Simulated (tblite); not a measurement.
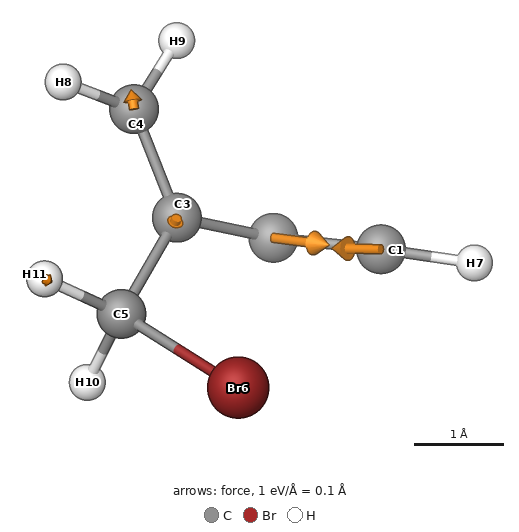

Starting geometry of C5H5Br (charge +1, multiplicity 2) with the computed forces as orange arrows. Style: ball-and-stick. Shown at a tilt.

Method: GFN2-xTB geometry optimisation, gas phase (tblite). 

Is this structure relaxed? If not, where do the atoms go?

Answer. It isn't relaxed: the largest force vector, on a C atom, is 8.59 eV/Å. The final displacements have little in common with the starting forces (cosine between the two patterns 0.23). The energy falls by 172.8 kJ/mol in 85 geometry steps. The largest move after the best rigid fit is that of the Br atom, 0.96 Å. Largest moves by element: Br 0.96 Å, C 0.87 Å, H 0.75 Å. Some distances before and after: C–C 1.340 → 1.212 Å, C–C 1.317 → 1.362 Å, C–C 1.439 → 1.400 Å, C–H 1.130 → 1.098 Å. Bond angles that change, for instance: C–C–C 115.4° → 179.9°, C–C–H 150.9° → 179.6°, C–C–Br 110.7° → 115.5°. Among other motions, groups turn about C–C by about 60°. Cost: 0.37 s on 1 thread of Arm Neoverse V2 (shared host).
